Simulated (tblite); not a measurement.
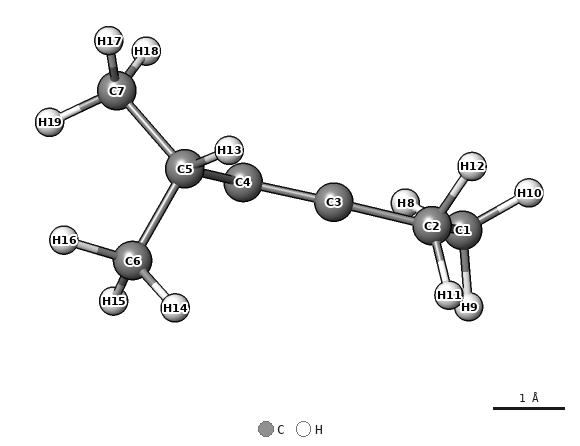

This is the input geometry for a relaxation of C$_{7}$H$_{12}$ (charge +1, multiplicity 2). A ball-and-stick model, seen at a tilt.

Level of theory: tblite 0.8.0, GFN2-xTB geometry optimisation, gas phase.

```xyz
19

C     3.3142    0.1828   -0.3133
C     2.1932   -0.8601   -0.3802
C     0.9455   -0.2026   -0.1157
C    -0.1427    0.5032    0.1082
C    -1.4801   -0.1128    0.1723
C    -2.1888    0.0225   -1.1843
C    -2.2309    0.6091    1.2552
H     2.9357    1.1731    0.0865
H     3.6002    0.3999   -1.3698
H     4.1255   -0.2431    0.2651
H     2.2506   -1.3211   -1.3844
H     2.3750   -1.5871    0.4467
H    -1.4025   -1.1953    0.3951
H    -1.9457   -0.8134   -1.8747
H    -1.9112    0.9672   -1.6996
H    -3.2894    0.0994   -0.9771
H    -2.8126   -0.0879    1.8934
H    -1.4766    1.1158    1.8989
H    -2.8694    1.3593    0.7855
```

### What does the optimiser find from here?

H9 moves most after the best rigid fit: 1.81 Å. Largest moves by element: H 1.81 Å, C 0.88 Å. Some distances before and after: C3–C4 1.316 → 1.221 Å, C4–C5 1.474 → 1.425 Å, C1–H8 1.133 → 1.090 Å, C1–H9 1.116 → 1.090 Å. Bond angles that change, for instance: C3–C4–C5 122.2° → 179.0°, H11–C2–H12 113.1° → 103.4°, C4–C5–H13 110.7° → 103.4°. Among other motions, groups turn about C1–C2 by about 45°, C5–C7 by about 40°, C5–C6 by about 30°. The energy falls by 43.0 kcal/mol in 186 geometry steps. Cost: 0.95 s on 1 thread of Arm Neoverse V2, on a shared host.

The structure at the end:

```xyz
19

C     3.2911    0.1523    0.1502
C     2.3384   -0.5819   -0.7735
C     0.9630   -0.4649   -0.4412
C    -0.2143   -0.3404   -0.1440
C    -1.5944   -0.1953    0.1775
C    -2.5290   -0.4186   -1.0087
C    -1.9033    1.0542    0.9989
H     3.1877   -0.1949    1.1777
H     3.0869    1.2229    0.1529
H     4.3161   -0.0037   -0.1729
H     2.4759   -0.2505   -1.8156
H     2.5879   -1.6557   -0.8112
H    -1.7899   -1.0488    0.8649
H    -2.3074   -1.3474   -1.5292
H    -2.4120    0.3983   -1.7209
H    -3.5627   -0.4355   -0.6747
H    -2.9372    1.0390    1.3328
H    -1.2506    1.1397    1.8647
H    -1.7563    1.9400    0.3804
```

After the run, drawn alike:

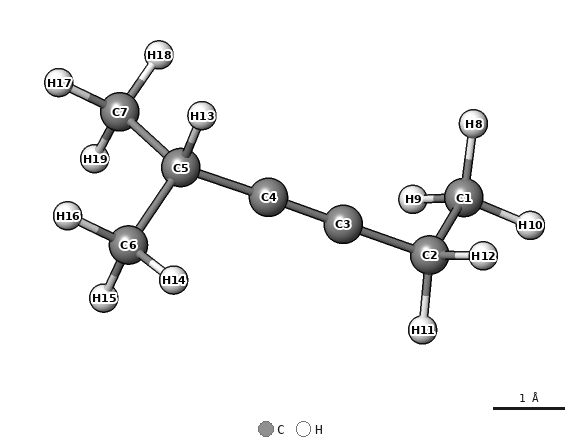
